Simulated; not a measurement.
## Band gap of AlGaAs2 (zincblende [001] superlattice) from density functionals to GW

What gap does each level of theory give for AlGaAs2 (zincblende [001] superlattice), and in what time?

Method: density functionals, hybrids and G0W0, plane waves, PAW.

## (1) Set-up

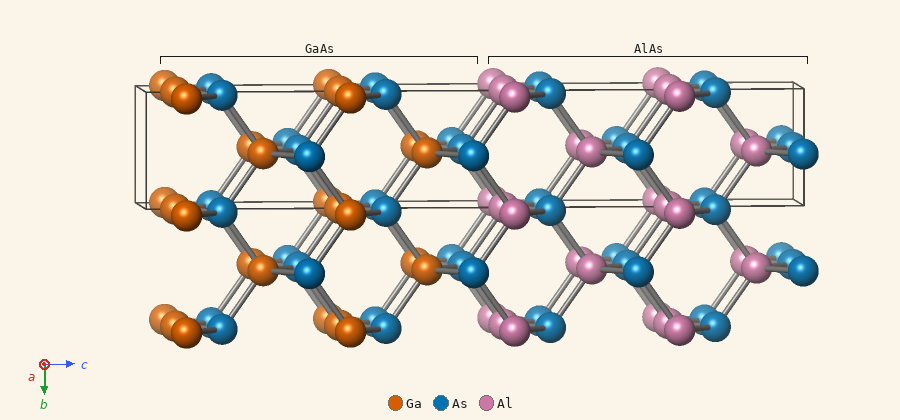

The cell as given, from the side, with the c axis across the page (gallium orange, arsenic blue, aluminium pink). 2×2×1 cells are drawn. Some periodic images of atoms are drawn too.

The cell holds 16 atoms: 4 Ga, 8 As and 4 Al. Cell: a = 4.012 Å, b = 4.012 Å, c = 22.617 Å, α = 90.0°, β = 90.0°, γ = 90.0°. It derives from GaAs. Regions: GaAs, 8 atoms (4 Ga and 4 As); AlAs, 8 atoms (4 Al and 4 As). The structure's axis is c.

The structure was relaxed with PBEsol. The runs that relaxed it are not among those shown. The default PAW set here is soft_1. Its files were made with PBE; for other functionals the partial waves and projectors stay those of PBE.

## (2) PBEsol on the 6×6×2 mesh

Levels along a band path and on the mesh show where this functional puts the band edges.

This step: DFT, PBEsol, plane waves, PAW.

Contents of input.yaml:

```yaml
crystal:
  lattice:
    - [4.0120568347, 0.0, 0.0]
    - [0.0, 4.0120657245, 0.0]
    - [0.0, 0.0, 22.6169602797]
  atoms:
    - { symbol: Ga, position: [0.0, 0.0, 0.0315181048] }
    - { symbol: As, position: [0.5, 0.0, 0.0938475488] }
    - { symbol: Ga, position: [0.5, 0.5, 0.1561486765] }
    - { symbol: As, position: [0.0, 0.5, 0.2184741997] }
    - { symbol: Ga, position: [0.0, 0.0, 0.2807996335] }
    - { symbol: As, position: [0.5, 0.0, 0.3431016581] }
    - { symbol: Ga, position: [0.5, 0.5, 0.4054318278] }
    - { symbol: As, position: [0.0, 0.5, 0.4679745625] }
    - { symbol: Al, position: [0.0, 0.0, 0.530448847] }
    - { symbol: As, position: [0.5, 0.0, 0.5931129802] }
    - { symbol: Al, position: [0.5, 0.5, 0.6557939602] }
    - { symbol: As, position: [0.0, 0.5, 0.718476722] }
    - { symbol: Al, position: [0.0, 0.0, 0.7811591182] }
    - { symbol: As, position: [0.5, 0.0, 0.8438399161] }
    - { symbol: Al, position: [0.5, 0.5, 0.906503132] }
    - { symbol: As, position: [0.0, 0.5, 0.9689765207] }
kpoints:
  mp_grid: { grid: [6, 6, 2] }
  band_path:
    path:
      - [[0.0, 0.0, 0.0], [0.5, 0.0, 0.0], [0.5, 0.5, 0.0], [0.0, 0.5, 0.0], [0.0, 0.0, 0.0], [0.0, 0.0, 0.5], [0.5, 0.0, 0.5], [0.5, 0.5, 0.5], [0.0, 0.5, 0.5], [0.0, 0.0, 0.5]]
      - [[0.5, 0.0, 0.0], [0.5, 0.0, 0.5]]
      - [[0.0, 0.5, 0.0], [0.0, 0.5, 0.5]]
      - [[0.5, 0.5, 0.0], [0.5, 0.5, 0.5]]
    npoints: 10
hamiltonian:
  xc: pbesol
  pseudopotentials: { kind: paw, paw: { folder: "./paw" } }
scf:
  occupations: { method: fermi_dirac, width: 0.02 }
  n_extra_bands: 9
output:
  eigenvalues: true
  forces: true
  stress: true
  write_density: true
  write_potential: true
  elf: true
  volumetric_format: npy
```

Command:

```sh
$ dft run input.yaml --threads 3 --pin off --max-ram 92160MiB --backend cuda --events-out ev --progress --plain --runs-dir out --devices 1 --max-vram 13GiB
```

Numbers of over 12 decimals in the logs are rounded to 6 here.

Output:

```text
Warning: the atoms were moved onto the symmetric positions of the space group found under crystal.symmetry.tolerance 1.0e-5 (fractional; no operation is sought that the atoms, as they stand in a round, miss by more than twice it, and no atom is moved by as much as it), and the run uses the moved positions. Before a round's move an operation carried an atom to 5.92e-5 Å from where it should land, the largest such dist [...]
Warning: <dir> the record states the generating functional pbe (its physics header spells it `PBE`), which answers neither for hamiltonian.xc's functional nor for the pbesol family's — results may be inconsistent (PPs are generated against a specific XC)
Warning: <dir> the record states the generating functional pbe (its physics header spells it `PBE`), which answers neither for hamiltonian.xc's functional nor for the pbesol family's — results may be inconsistent (PPs are generated against a specific XC)
Warning: <dir> the record states the generating functional pbe (its physics header spells it `PBE`), which answers neither for hamiltonian.xc's functional nor for the pbesol family's — results may be inconsistent (PPs are generated against a specific XC)
scf.n_extra_bands = 9 over 92 filled bands (N_el = 184.0): the run solves 101 bands
GPUs: using 1 of 1 available (devices: 1).
Engine: dft, x86_64-unknown-linux-gnu
Pseudopotentials: kind: paw
Pseudopotential: Ga, paw, valence charge 13, recommended cutoff 420 eV (normal), <dir>
Pseudopotential: As, paw, valence charge 15, recommended cutoff 420 eV (normal), <dir>
Pseudopotential: Al, paw, valence charge 3, recommended cutoff 420 eV (normal), <dir>
Functional definition: PBEsol
  exchange = pbesol_x
  correlation = pbesol_c
device memory: the entry about to start is reckoned to put 6.7 GiB on a device that reports 23.8 GiB free (of which the cap on the GPU budget leaves the run 13.0 GiB)
GPU FFT provider: cuFFT
GPU libraries: cuBLAS 13.8.2, cuFFT 12.4.0, cuSOLVER 12.3.4
Crystal: 16 atoms, lattice volume = 364.057 Å³
Basis set: ecut = 420 eV, 7107 PW (Γ), exchange–correlation on 54×54×320 points (8 copies of the dense FFT grid, shifted against one another)
Bands: 101, of which v1, the nominal top of the filled ones, is band 92 counted from 1 (91 counted from 0)
Symmetry: 8 space group operations
Space group: P-4m2 (ITA 115), of the structure as read, at distance tolerance 7.1e-5 Å
k-points: 20 of 72
Non-local potential: Ga, projectors of the file, l = 0: 2, l = 1: 2, l = 2: 3, l = 3: 1
Non-local potential: As, projectors of the file, l = 0: 2, l = 1: 2, l = 2: 3, l = 3: 1
Non-local potential: Al, projectors of the file, l = 0: 2, l = 1: 2, l = 2: 1
PAW form: soft (Blöchl's): semilocal exchange-correlation on the pseudo side does not see the compensation charge
PAW frozen core: Ga, regenerated for the run's functional, and the local potential with it (the file was generated under x = pbe(κ = 0.804, μ = 0.219515), c = pbe(β = 0.066725))
PAW frozen core: As, regenerated for the run's functional, and the local potential with it (the file was generated under x = pbe(κ = 0.804, μ = 0.219515), c = pbe(β = 0.066725))
PAW frozen core: Al, regenerated for the run's functional, and the local potential with it (the file was generated under x = pbe(κ = 0.804, μ = 0.219515), c = pbe(β = 0.066725))
PAW one-centre angular grid: Ga, 590 points (default); XC on 64 Gauss nodes
PAW one-centre angular grid: As, 590 points (default); XC on 64 Gauss nodes
PAW one-centre angular grid: Al, 110 points (default); XC on 64 Gauss nodes
Initial density: superposition of atomic densities (chi_scale 0.1, normalization cell, long waves kept (reshape's long-wave potential 0.74 eV rms))
Initial wavefunctions: pseudopotential atomic-orbital guess
GPU buffer pool allocated for 116640 grid points (all kernels)
GPU transforms: local potential and band sums: pruned to the plane-wave sphere, on 27×27×160
Functional: x = pbesol(κ = 0.804, μ = 0.123457), c = pbesol(β = 0.046)
SCF iter   1: F=—  HF=-55582.731940 eV  |F-HF|=—  |Δ(HF+E_count)|=         —  Δρ=4.13e-2  dr2=7.42e0  ethr=3.10e-3  ⟨swp⟩=6.0  Hψ=7566  notcnv=0
preconditioner: auto → Resta (q_TF=auto, 2.435 Å⁻¹)  ε∞=3.8  [insulator: Δε(μ)=0.738 eV  Ē_g=11.871 eV  σ=0.020 eV  W_gap=1.00  n_scr=96 (ndim 8)  ℏωp=19.8 eV  f_vac=0.000  D(μ)=0.00/eV (n_scr^D=0)  ε∞_Penn≈3.8]
SCF iter   2: F=—  HF=-55581.663056 eV  |F-HF|=—  |Δ(HF+E_count)|=    1.07e0  Δρ=2.29e-2  dr2=1.71e0  ethr=3.10e-3  ⟨swp⟩=2.5  Hψ=2641  notcnv=0  defer=44
SCF iter   3: F=—  HF=-55581.298184 eV  |F-HF|=—  |Δ(HF+E_count)|=   3.65e-1  Δρ=9.76e-3  dr2=5.19e-1  ethr=9.31e-4  ⟨swp⟩=2.2  Hψ=2606  notcnv=0  defer=49
SCF iter   4: F=—  HF=-55581.216588 eV  |F-HF|=—  |Δ(HF+E_count)|=   8.16e-2  Δρ=2.01e-3  dr2=1.33e-2  ethr=2.82e-4  ⟨swp⟩=4.0  Hψ=3297  notcnv=0  defer=50
SCF iter   5: F=—  HF=-55581.220383 eV  |F-HF|=—  |Δ(HF+E_count)|=   3.80e-3  Δρ=8.08e-4  dr2=3.39e-3  ethr=7.25e-6  ⟨swp⟩=2.2  Hψ=4396  notcnv=0  defer=45
SCF iter   6: F=—  HF=-55581.218862 eV  |F-HF|=—  |Δ(HF+E_count)|=   1.52e-3  Δρ=2.28e-4  dr2=2.41e-4  ethr=1.84e-6  ⟨swp⟩=2.0  Hψ=3947  notcnv=0  defer=45
SCF iter   7: F=—  HF=-55581.218564 eV  |F-HF|=—  |Δ(HF+E_count)|=   2.98e-4  Δρ=1.34e-4  dr2=5.79e-5  ethr=1.31e-7  ⟨swp⟩=2.0  Hψ=3815  notcnv=0  defer=45
SCF iter   8: F=—  HF=-55581.219282 eV  |F-HF|=—  |Δ(HF+E_count)|=   7.18e-4  Δρ=3.65e-5  dr2=4.17e-6  ethr=3.15e-8  ⟨swp⟩=2.0  Hψ=3819  notcnv=0  defer=45
SCF iter   9: F=—  HF=-55581.219286 eV  |F-HF|=—  |Δ(HF+E_count)|=   3.93e-6  Δρ=6.46e-6  dr2=2.25e-7  ethr=2.27e-9  ⟨swp⟩=2.0  Hψ=3515  notcnv=0  defer=45
SCF iter  10: F=-55581.219286 eV  HF=-55581.219286 eV  |F-HF|=2.44e-8  |Δ(HF+E_count)|=   2.40e-8  Δρ=2.73e-6  dr2=2.55e-8  ethr=5.43e-11  ⟨swp⟩=16.4  Hψ=18948  notcnv=0
SCF 1 converged in 10 iterations: F = -55581.219286 eV  dr2 = 2.55e-8
[...]
device memory: the entry about to start is reckoned to put 6.4 GiB on a device that reports 33.2 GiB free (of which the cap on the GPU budget leaves the run 13.0 GiB)
NSCF: frozen V_eff on 124 k-points
SCF converged after 10 iterations
Free energy (F): -55581.219286 eV
Harris-Foulkes:  -55581.219286 eV  (|F-HF|=2.44e-8)
Internal energy: -55581.219286 eV  (E = F + TS)
E sigma→0 (E₀):  -55581.219286 eV
Fermi energy:    7.403563 eV
--- Per-component energies (eV) ---
  E_band       = -2423.493563
  E_kinetic    = 1321.942360
  E_local      = -33428.638564  (includes V_loc(G=0)·N_el)
  E_nonlocal   = -3463.372344
  E_hartree    = 18313.809297
  E_xc         = -960.780531
  E_vxc        = -931.589760  (∫ρ·V_xc dr)
  E_paw        = -25405.111763  (= ΣΔE_a)
  E_vpaw       = -2549.454804  (= ΣTr[D̂ρ^β])
  E_aug_tail   = -0.001055  (compensation charges beyond the density's cutoff)
  E_ewald      = -11970.326600
  E_core_change = 11.259914  (= ΣΔE_core)
  E_smearing   = -0.000000  (= −TS)
  E_closure    = 0.000000  (closes the sum)
  Σ components = -55581.219286   (vs F -55581.219286, Δ=0.00e0)
--- Forces (eV/Å), atoms counted from 1 ---
  atom   1  Ga    -0.00000000     0.00000000     0.00040350
  atom   2  As     0.00000000     0.00000000    -0.00023843
  atom   3  Ga     0.00000000     0.00000000    -0.00007265
  atom   4  As     0.00000000     0.00000000     0.00000000
  atom   5  Ga    -0.00000000     0.00000000     0.00007265
  atom   6  As     0.00000000     0.00000000     0.00023843
  atom   7  Ga    -0.00000000     0.00000000    -0.00040350
  atom   8  As     0.00000000     0.00000000     0.00024607
  atom   9  Al     0.00000000     0.00000000     0.00009247
  atom  10  As     0.00000000     0.00000000     0.00018126
  atom  11  Al    -0.00000000     0.00000000     0.00002399
  atom  12  As    -0.00000000     0.00000000     0.00000000
  atom  13  Al    -0.00000000     0.00000000    -0.00002399
  atom  14  As    -0.00000000     0.00000000    -0.00018126
  atom  15  Al     0.00000000     0.00000000    -0.00009247
  atom  16  As     0.00000000     0.00000000    -0.00024607
  max |Σ_I F_I| component: 2.78e-28 eV/Å
--- Stress (GPa, compression-positive) ---
       -0.001053       0.000000       0.000000
        0.000000      -0.001053       0.000000
        0.000000       0.000000       0.001526
  P = ⅓ Tr σ = -0.0002 GPa (-0.002 kbar)
--- Band table (eV; the first three rows and the last of 20) ---
  k-point 0: bands = [... 88 lower, 6.2671, 6.8589, 6.8844, 6.8844, 7.9054, 8.0916, 8.3488, 8.4784, ... 5 higher]
  k-point 1: bands = [... 88 lower, 6.5354, 6.5354, 6.8123, 6.8123, 8.0623, 8.3073, 8.3867, 8.6209, ... 5 higher]
  k-point 2: bands = [... 88 lower, 6.2806, 6.4385, 6.4927, 6.7938, 8.5285, 8.7970, 8.8764, 8.9189, ... 5 higher]
  k-point 19: bands = [... 88 lower, 4.2831, 4.3024, 4.3074, 4.3199, 8.2955, 8.3523, 8.6267, 8.6567, ... 5 higher]
```

Elapsed: 22 s, on 1 × NVIDIA H100 80GB HBM3 (shared by 6 runs) with 3 threads of AMD EPYC 7R13 (Zen 3), shared host; peak memory 1.3 GiB; 21 s of CPU time.

Numbers from this step:

```yaml
pressure: -1.94e-4 GPa
filled_bands: 92
gap: 1.021 eV
valence_top_at: Γ
conduction_bottom_at: Γ
least_direct_gap: 1.021 eV
```

Over mesh and path the gap is 1.021 eV, direct, at k = Γ. The program's warnings for this run: pseudo functional mismatch; structure snapped to symmetry.

## (3) PBEsol+SOC on the 6×6×2 mesh

This run has two-component orbitals with spin-orbit coupling.

This step: DFT, PBEsol with spin-orbit coupling, plane waves, PAW.

input.yaml, as its differences from that of step 2:

```diff
@@ -26,13 +26,20 @@
     path:
-      - [[0.0, 0.0, 0.0], [0.5, 0.0, 0.0], [0.5, 0.5, 0.0], [0.0, 0.5, 0.0], [0.0, 0.0, 0.0], [0.0, 0.0, 0.5], [0.5, 0.0, 0.5], [0.5, 0.5, 0.5], [0.0, 0.5, 0.5], [0.0, 0.0, 0.5]]
-      - [[0.5, 0.0, 0.0], [0.5, 0.0, 0.5]]
-      - [[0.0, 0.5, 0.0], [0.0, 0.5, 0.5]]
-      - [[0.5, 0.5, 0.0], [0.5, 0.5, 0.5]]
-    npoints: 10
+      - [0.0, 0.0, 0.0]
+      - [0.5, 0.0, 0.0]
+      - [0.5, 0.5, 0.0]
+      - [0.0, 0.5, 0.0]
+      - [0.0, 0.0, 0.5]
+      - [0.5, 0.0, 0.5]
+      - [0.5, 0.5, 0.5]
+      - [0.0, 0.5, 0.5]
+    npoints: 1
 hamiltonian:
   xc: pbesol
-  pseudopotentials: { kind: paw, paw: { folder: "./paw" } }
+  pseudopotentials: { kind: paw_fr, paw: { folder: "./paw" } }
 scf:
   occupations: { method: fermi_dirac, width: 0.02 }
-  n_extra_bands: 9
+  n_extra_bands: 18
+magnetization:
+  noncollinear: true
+  spin_orbit: true
 output:
@@ -41,5 +48 @@
   stress: true
-  write_density: true
-  write_potential: true
-  elf: true
-  volumetric_format: npy
```

Output:

```text
[...]
GPUs: using 1 of 1 available (devices: 1).
[...]
non-collinear run that drives no moment, with spin-orbit: no starting moment large enough to seed its density (crystal.atoms[].spin), no starting occupations that ask for one, no magnetisation constraint and no magnetic field, so the semilocal B_xc is pinned to zero
[...]
GPU FFT provider: cuFFT
GPU libraries: cuBLAS 13.8.2, cuFFT 12.4.0, cuSOLVER 12.3.4
Crystal: 16 atoms, lattice volume = 364.057 Å³
Basis set: ecut = 420 eV, 7107 PW (Γ), exchange–correlation on 54×54×320 points (8 copies of the dense FFT grid, shifted against one another)
Bands: 202, of which v1, the nominal top of the filled ones, is band 184 counted from 1 (183 counted from 0)
Symmetry: 8 space group operations + 8 with time reversal
[...]
k-points: 20 of 72
[...]
atom   8  As     0.00000000     0.00000000    -0.00019672
[...]
atom  13  Al    -0.00000000     0.00000000    -0.00000939
  atom  14  As     0.00000000     0.00000000    -0.00019015
  atom  15  Al     0.00000000     0.00000000    -0.00005315
  atom  16  As     0.00000000     0.00000000     0.00019672
  max |Σ_I F_I| component: 2.44e-19 eV/Å
--- Stress (GPa, compression-positive) ---
       -0.006544       0.000000       0.000000
        0.000000      -0.006544       0.000000
       -0.000000       0.000000      -0.003075
  P = ⅓ Tr σ = -0.0054 GPa (-0.054 kbar)
--- Band table (eV; the first three rows and the last of 20) ---
  k-point 0: bands = [... 180 lower, 6.9696, 6.9696, 6.9888, 6.9888, 7.9070, 7.9070, 8.0912, 8.0912, ... 14 higher]
  k-point 1: bands = [... 180 lower, 6.7479, 6.7479, 6.9123, 6.9123, 8.0618, 8.0618, 8.3096, 8.3096, ... 14 higher]
  k-point 2: bands = [... 180 lower, 6.5059, 6.5119, 6.8132, 6.8167, 8.5239, 8.5321, 8.7934, 8.8011, ... 14 higher]
  k-point 19: bands = [... 180 lower, 4.3514, 4.3514, 4.3594, 4.3594, 8.2944, 8.2944, 8.3515, 8.3515, ... 14 higher]
[key lines of the parts left out:]
SCF converged after 10 iterations
Magnetization: |M| = 0.0000 μB,  M = (+0.0000, +0.0000, +0.0000) μB
Free energy (F): -55582.493728 eV
Fermi energy:    7.451311 eV
```

Wall time 32 s (1 × NVIDIA H100 80GB HBM3 (shared by 6 runs) with 3 threads); peak memory 1.5 GiB; 29 s of CPU time.

Numbers from this step:

```
pressure             : -0.005388 GPa
gap                  : 0.9182 eV
valence top at       : Γ
conduction bottom at : Γ
least direct gap     : 0.9182 eV
```

Over mesh and listed points the gap is 0.918 eV, direct, at k = Γ. PBEsol+SOC against PBEsol: 0.918 − 1.021 = −0.103 eV, with the same mesh, set of files (read in its fully relativistic form for the spin-orbit run) and cutoff, and both edges at the same k points. The spin-orbit run sees mesh and listed points alone, so its gap is an upper bound: the coupling can move an edge off these points, the more so as this crystal has no centre of inversion, and the change over the zone, its sign included where it is small, is not known. The program's warnings for this run: pseudo functional mismatch; structure snapped to symmetry.

## (4) HSE06 on the 4×4×1 mesh

HSE06 mixes in a quarter of exact exchange at short range.

This step: DFT, HSE06, plane waves, PAW.

input.yaml, as its differences from that of step 3:

```diff
@@ -23,3 +23,3 @@
 kpoints:
-  mp_grid: { grid: [6, 6, 2] }
+  mp_grid: { grid: [4, 4, 1] }
   band_path:
@@ -36,13 +36,8 @@
 hamiltonian:
-  xc: pbesol
-  pseudopotentials: { kind: paw_fr, paw: { folder: "./paw" } }
+  xc: hse06
+  pseudopotentials: { kind: paw, paw: { folder: "./paw" } }
 scf:
-  occupations: { method: fermi_dirac, width: 0.02 }
-  n_extra_bands: 18
-magnetization:
-  noncollinear: true
-  spin_orbit: true
+  occupations: { method: fixed }
+  n_extra_bands: 9
 output:
   eigenvalues: true
-  forces: true
-  stress: true
```

Output:

```text
[...]
GPUs: using 1 of 1 available (devices: 1).
[...]
davidson cushion auto → on  (no smearing: the cushion is to keep the highest requested band from converging to the state above it; pin scf.eigensolver.cushion to override)
[...]
GPU FFT provider: cuFFT
GPU libraries: cuBLAS 13.8.2, cuFFT 12.4.0, cuSOLVER 12.3.4
Crystal: 16 atoms, lattice volume = 364.057 Å³
Basis set: ecut = 420 eV, 7107 PW (Γ)
[...]
E sigma→0 (E₀):  -56151.482905 eV
Fermi energy:    6.577260 eV
[...]
--- Band table (eV; the first three rows and the last of 6) ---
  k-point 0: bands = [... 88 lower, 5.9221, 6.5747, 6.5773, 6.5773, 8.4709, 8.6104, 8.7896, 8.9218, ... 5 higher]
  k-point 1: bands = [... 88 lower, 5.9119, 5.9448, 5.9626, 6.3328, 9.1952, 9.2617, 9.3448, 9.5920, ... 5 higher]
  k-point 2: bands = [... 88 lower, 5.5009, 5.5052, 5.5066, 5.5084, 8.7742, 8.8002, 9.8093, 9.8210, ... 5 higher]
  k-point 5: bands = [... 88 lower, 3.9165, 3.9200, 3.9234, 3.9234, 8.5535, 8.5828, 9.1771, 9.1771, ... 5 higher]
[key lines of the parts left out:]
Free energy (F): -56151.482905 eV
```

Elapsed: 2.1 min, on 1 × NVIDIA H100 80GB HBM3 (shared by 6 runs) with 3 threads; peak memory 1.9 GiB.

This step gave:

```yaml
gap: 1.894 eV
valence_top_at: Γ
conduction_bottom_at: Γ
least_direct_gap: 1.894 eV
exact_exchange_fraction: 0.25
```

Over mesh and listed points the gap is 1.894 eV, direct, at k = Γ. HSE06 against PBEsol: 1.894 − 1.021 = +0.873 eV. The runs also differ in mesh (6×6×2 and 4×4×1), so how much of this comes from the functional alone is not known. The program's warnings for this run: metallic iterate; structure snapped to symmetry.

(Continued in part 2 of 2.)

[Paths, hosts, dates, memory and timing lines, banners, echoed tables and standing remarks are left out of the program output.]

[Logs are printed without paths, hosts, clocks, repeated set-up lines and the standing remarks that a program may print on its own settings, such as how far it seeks lower states.]

[Runs of the session that timed out or met a known fault of the program may be left out.]

[Cells called generated may have been cut or substituted from an entry of the Crystallography Open Database or the Materials Project.]

[Hosts, paths, dates, database ids (printed as entryN), source tags and the programs' standing remarks are cut or masked in the printed files.]

[Where an RPA ε∞ is given, it is that of the G0W0 mesh and is not shown converged in it. Names of k-points follow the symmetry that the program found, which can be lower than the space group named. Band edges on a path are those of the sampled points; other points can move an edge, and change direct to indirect where valleys lie close.]

[Hybrid gaps are those of their k-mesh and are not shown converged in it.]
